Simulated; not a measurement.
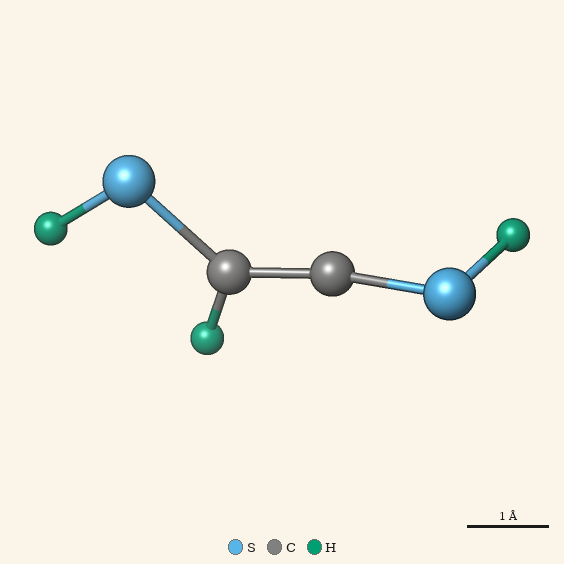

A ball-and-stick model of a molecule.

The species has charge +1 and is a spin singlet. The computed structure is the end point of a PBE-D4/def2-SVP optimisation. No frequency run is at hand to confirm it as a minimum.

### Count the atoms of each element.

C2H3S2(+), 7 atoms: 2 carbon, 3 hydrogen and 2 sulfur.

### How many sets of symmetry-equivalent atoms are there?

7: 1 S, 1 C, 1 C, 1 S, 1 H, 1 H, 1 H.

### Give the symmetry (Schoenflies symbol).

C1.

### Count the bonded pairs by element.

2 C–S, 2 S–H, 1 C–C, 1 C–H. Sticks follow a distance rule.

Run time: the run behind this (7 atoms in its input) needed 22 s (wall time) on 2 threads of Arm Neoverse V2. The host was shared, so the time is rough. The program was a development build.
